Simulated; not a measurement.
## Nudged elastic band of AlH2O2 (charge −1)

AlH2O2, charge −1, SMILES [O-][AlH][OH], computed with RKS B3LYP/def2-SVP.

It belongs to a series of runs on one base structure; here: band between the two ends. Figures and captions count atoms from 1; the log counts them from 0 in places.

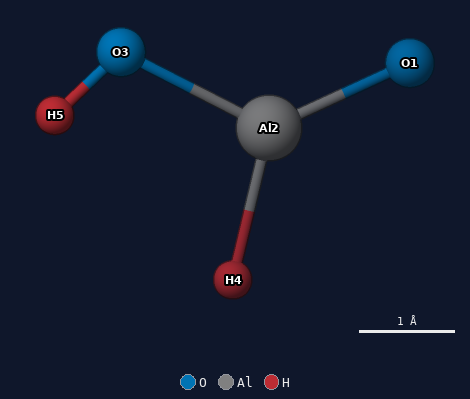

*The input geometry (ball-and-stick view, seen on its broad side; atoms are numbered from 1 in the order of the input). Sticks mark near contacts.*

Bond lengths as drawn: Al–H 1.65 Å, Al–O 1.64 to 1.77 Å and H–O 0.97 Å.

Input:
```yaml
crystal:
  periodic: [false, false, false]
  atoms:
    - { symbol: O, position_ang: [-1.244316, -1.213967, 1.259511] }
    - { symbol: Al, position_ang: [-0.392801, -0.344384, 0.162263] }
    - { symbol: O, position_ang: [0.988803, 0.727107, 0.441898] }
    - { symbol: H, position_ang: [-0.630765, -0.268903, -1.464155] }
    - { symbol: H, position_ang: [1.279079, 1.100136, -0.399517] }
total_charge: -1
basis:
  gaussian: { orbitals: def2-SVP }
hamiltonian:
  xc: b3lyp
neb:
  order_check: false
  images: 5
  f_tol: 0.05
  max_iterations: 60
  initial_path: idpp
  final_atoms:
    - { symbol: O, position_ang: [-0.95152163, -0.98399375, 1.29972869] }
    - { symbol: Al, position_ang: [-0.39823132, -0.30683791, -0.09087348] }
    - { symbol: O, position_ang: [0.96139444, 0.8169193, -0.23788839] }
    - { symbol: H, position_ang: [-0.94707656, -0.5007079, -1.60937333] }
    - { symbol: H, position_ang: [1.33543507, 0.97460926, 0.63840651] }
```

Machine: 1 thread of Intel Xeon (Granite Rapids), 128 GiB of memory available, shared host.

Command:
```bash
dft run input.yaml --threads 1 --pin off --max-ram 2048MiB --backend cpu --events-out ev --progress --plain --runs-dir out
```

What the program printed:
```
Engine: dft, x86_64-unknown-linux-gnu
Functional definition: B3LYP
  parameter a0 = 0.2
  parameter ax = 0.72
  parameter ac = 0.81
  exchange = (1 - a0 - ax)*slater_x + ax*b88_x + a0*exact_x
  correlation = (1 - ac)*vwn_rpa_c + ac*lyp_c
555 factors; integrals over basis functions are off by at most 4.5e-4 eV
mean field evaluation 1: about -10717.8150 eV, gradient 3.9e1 eV
mean field evaluation 2: about -10671.3857 eV, gradient 1.4e2 eV
mean field evaluation 4: about -10720.8884 eV, gradient 1.1e1 eV
mean field evaluation 8: about -10721.0808 eV, gradient 8.6e-2 eV
mean field -10721.08085722 eV, -393.9924544931 hartree, gradient 3.0e-5 eV, S^2 0.000000; 0 other end points of the search recorded, 0 dependent functions left out
the calculation of the forces begins
reference -10721.08107121 eV, -393.9924623572 hartree; 16, 16 occupied and 40, 40 virtual orbitals, 555 factors
555 factors; integrals over basis functions are off by at most 4.8e-4 eV
mean field evaluation 16: about -10677.9599 eV, gradient 1.3e2 eV
mean field -10721.21866850 eV, -393.9975189645 hartree, gradient 5.4e-5 eV, S^2 0.000000; 0 other end points of the search recorded, 0 dependent functions left out
[... from here on the field's lines of each further geometry are left out, up to the last ...]
NEB iter   1: max|band force component| = 1.355e0 eV/Å  barrier→ = 0.2847 eV  barrier← = 0.4225 eV  Δτ_max = 0.0470 Å  (161 SCF iters)
NEB iter   2: max|band force component| = 7.190e-1 eV/Å  barrier→ = 0.2493 eV  barrier← = 0.3871 eV  Δτ_max = 0.0338 Å  (120 SCF iters)
NEB iter   3: max|band force component| = 2.826e-1 eV/Å  barrier→ = 0.2318 eV  barrier← = 0.3696 eV  CI = image 3  Δτ_max = 0.0111 Å  (121 SCF iters)
NEB iter   4: max|band force component| = 2.108e-1 eV/Å  barrier→ = 0.2307 eV  barrier← = 0.3686 eV  CI = image 3  Δτ_max = 0.0121 Å  (125 SCF iters)
NEB iter   5: max|band force component| = 1.844e-1 eV/Å  barrier→ = 0.2286 eV  barrier← = 0.3664 eV  CI = image 3  Δτ_max = 0.0392 Å  (122 SCF iters)
NEB iter   6: max|band force component| = 2.324e-1 eV/Å  barrier→ = 0.2239 eV  barrier← = 0.3617 eV  CI = image 3  Δτ_max = 0.0200 Å  (120 SCF iters)
NEB iter   7: max|band force component| = 2.136e-1 eV/Å  barrier→ = 0.2173 eV  barrier← = 0.3551 eV  CI = image 3  Δτ_max = 0.0200 Å  (120 SCF iters)
NEB iter   8: max|band force component| = 1.943e-1 eV/Å  barrier→ = 0.2091 eV  barrier← = 0.3469 eV  CI = image 3  Δτ_max = 0.0400 Å  (120 SCF iters)
NEB iter   9: max|band force component| = 2.676e-1 eV/Å  barrier→ = 0.1911 eV  barrier← = 0.3289 eV  CI = image 3  Δτ_max = 0.0809 Å  (119 SCF iters)
NEB iter  10: max|band force component| = 3.420e-1 eV/Å  barrier→ = 0.1519 eV  barrier← = 0.2897 eV  CI = image 3  Δτ_max = 0.0816 Å  (131 SCF iters)
NEB iter  11: max|band force component| = 3.612e-1 eV/Å  barrier→ = 0.1204 eV  barrier← = 0.2582 eV  CI = image 3  Δτ_max = 0.0580 Å  (134 SCF iters)
NEB iter  12: max|band force component| = 2.413e-1 eV/Å  barrier→ = 0.1008 eV  barrier← = 0.2386 eV  CI = image 3  Δτ_max = 0.0466 Å  (121 SCF iters)
NEB iter  13: max|band force component| = 1.493e-1 eV/Å  barrier→ = 0.0950 eV  barrier← = 0.2328 eV  CI = image 3  Δτ_max = 0.0201 Å  (122 SCF iters)
NEB iter  14: max|band force component| = 9.393e-2 eV/Å  barrier→ = 0.0938 eV  barrier← = 0.2316 eV  CI = image 3  Δτ_max = 0.0119 Å  (121 SCF iters)
NEB iter  15: max|band force component| = 5.442e-2 eV/Å  barrier→ = 0.0934 eV  barrier← = 0.2312 eV  CI = image 3  Δτ_max = 0.0073 Å  (118 SCF iters)
the calculation of the forces begins
reference -10721.15156474 eV, -393.9950529466 hartree; 16, 16 occupied and 40, 40 virtual orbitals, 555 factors
555 factors; integrals over basis functions are off by at most 3.4e-4 eV
mean field -10720.98766512 eV, -393.9890297466 hartree, gradient 2.2e-5 eV, S^2 0.000000; 1 other end points of the search recorded, 0 dependent functions left out
the calculation of the forces begins
reference -10720.98788280 eV, -393.9890377462 hartree; 16, 16 occupied and 40, 40 virtual orbitals, 555 factors
NEB iter  16: max|band force component| = 2.564e-2 eV/Å  barrier→ = 0.0932 eV  barrier← = 0.2310 eV  CI = image 3  Δτ_max = 0.0000 Å  (229 SCF iters)
```

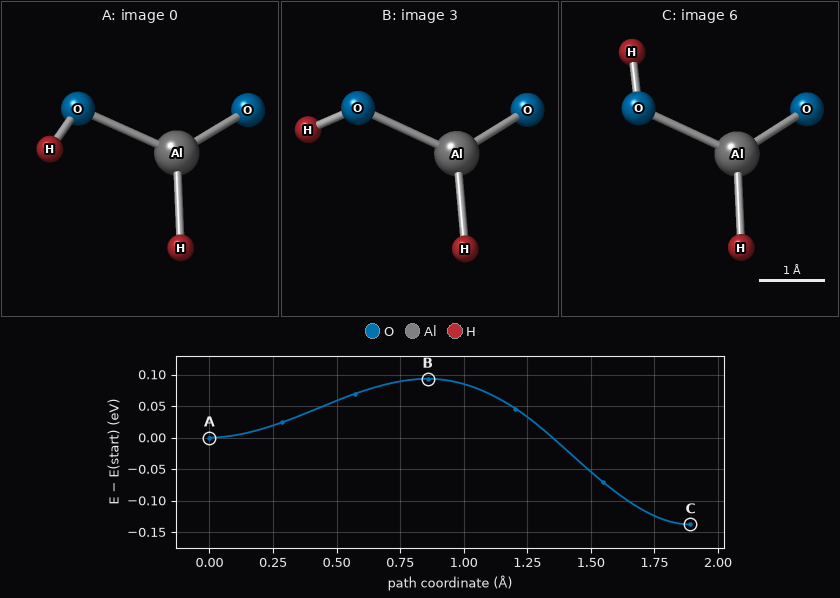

*Images of the last band (counted from 0; ball-and-stick, seen at a tilt) above the energy along the path; the line is a cubic interpolation that uses the forces.*

The highest image is number 3, 0.093 eV above the start and 0.231 eV above the end (the climbing image); the end lies 0.138 eV below the start. The path is 1.89 Å long. The band converged in 16 iterations.

```
Total energy: -10720.98788280 eV, -393.9890377462 hartree
Atom 0 at    -1.021294    -1.228655     1.270658 Å, force     0.000109     0.000061    -0.001956 eV/Å
Atom 1 at    -0.446542    -0.276317     0.062954 Å, force    -0.010040    -0.015872    -0.005043 eV/Å
Atom 2 at     0.697015     1.071428     0.219978 Å, force    -0.011477     0.026121     0.007827 eV/Å
Atom 3 at    -0.830154    -0.422287    -1.521431 Å, force     0.001944     0.001047     0.006164 eV/Å
Atom 4 at     1.600975     0.855820    -0.032159 Å, force     0.019464    -0.011357    -0.006991 eV/Å
Dipole moment:     0.624261     0.412330    -0.311482 e Å
this run last wrote the band of iteration 16 to [file]
```

The last band as extended XYZ (Å, eV, eV/Å):
```
5
Properties=species:S:1:pos:R:3:forces:R:3 image=0 energy=-10721.08086
O    -1.2443   -1.2140    1.2595    0.0049   0.0045  -0.0033
Al   -0.3928   -0.3444    0.1623   -0.0090  -0.0076   0.0023
O     0.9888    0.7271    0.4419    0.0057   0.0035   0.0061
H    -0.6308   -0.2689   -1.4642   -0.0004   0.0001  -0.0029
H     1.2791    1.1001   -0.3995   -0.0012  -0.0005  -0.0022
5
Properties=species:S:1:pos:R:3:forces:R:3 image=1 energy=-10721.05667
O    -1.1749   -1.2609    1.2407   -0.0418   0.0081   0.0033
Al   -0.4248   -0.3115    0.1348    0.0096  -0.0136   0.0191
O     0.8721    0.8550    0.4421    0.0451  -0.0563   0.0348
H    -0.7006   -0.2819   -1.4856    0.0477   0.0098   0.0085
H     1.4282    0.9993   -0.3319   -0.0605   0.0519  -0.0657
5
Properties=species:S:1:pos:R:3:forces:R:3 image=2 energy=-10721.01134
O    -1.0925   -1.2684    1.2434   -0.0439  -0.0016   0.0005
Al   -0.4406   -0.2906    0.0989    0.0114  -0.0027   0.0279
O     0.7636    0.9833    0.3688    0.0243  -0.0392   0.0587
H    -0.7665   -0.3419   -1.5077    0.0470   0.0066   0.0025
H     1.5359    0.9175   -0.2034   -0.0387   0.0369  -0.0896
5
Properties=species:S:1:pos:R:3:forces:R:3 image=3 energy=-10720.98767
O    -1.0213   -1.2287    1.2707    0.0001   0.0001  -0.0020
Al   -0.4465   -0.2763    0.0630   -0.0100  -0.0159  -0.0050
O     0.6970    1.0714    0.2200   -0.0115   0.0261   0.0078
H    -0.8302   -0.4223   -1.5214    0.0019   0.0010   0.0062
H     1.6010    0.8558   -0.0322    0.0195  -0.0114  -0.0070
5
Properties=species:S:1:pos:R:3:forces:R:3 image=4 energy=-10721.03482
O    -0.9642   -1.1508    1.3103    0.0741   0.0138   0.0045
Al   -0.4470   -0.2724    0.0219    0.0036   0.0004  -0.0402
O     0.7110    1.0712   -0.0081   -0.0001  -0.0092  -0.1506
H    -0.9181   -0.4769   -1.5243   -0.0904   0.0018  -0.0117
H     1.6183    0.8289    0.2001    0.0127  -0.0068   0.1979
5
Properties=species:S:1:pos:R:3:forces:R:3 image=5 energy=-10721.15135
O    -0.9147   -1.0790    1.3338    0.0841   0.0254   0.0070
Al   -0.4393   -0.2770   -0.0192    0.0120  -0.0151  -0.0458
O     0.8133    0.9619   -0.1946    0.0792  -0.0950  -0.1660
H    -1.0160   -0.4606   -1.5276   -0.0998   0.0290  -0.0080
H     1.5567    0.8547    0.4076   -0.0755   0.0558   0.2128
5
Properties=species:S:1:pos:R:3:forces:R:3 image=6 energy=-10721.21867
O    -1.0923   -1.0663    1.1104   -0.0002   0.0004   0.0002
Al   -0.3907   -0.2899   -0.1559    0.0006  -0.0007  -0.0030
O     0.9911    0.8130   -0.0706    0.0003  -0.0001   0.0037
H    -0.7835   -0.3475   -1.7330    0.0006   0.0006   0.0030
H     1.2754    0.8906    0.8491   -0.0013  -0.0002  -0.0038
```

Summary:

```tsv
quantity	value
outcome	converged
highest image above the start	0.093 eV
highest image above the end	0.231 eV
wall time	50 s
peak memory	0.12 GiB
```

Remarks:

Whether the highest image is a saddle point, and of what order, was not checked.
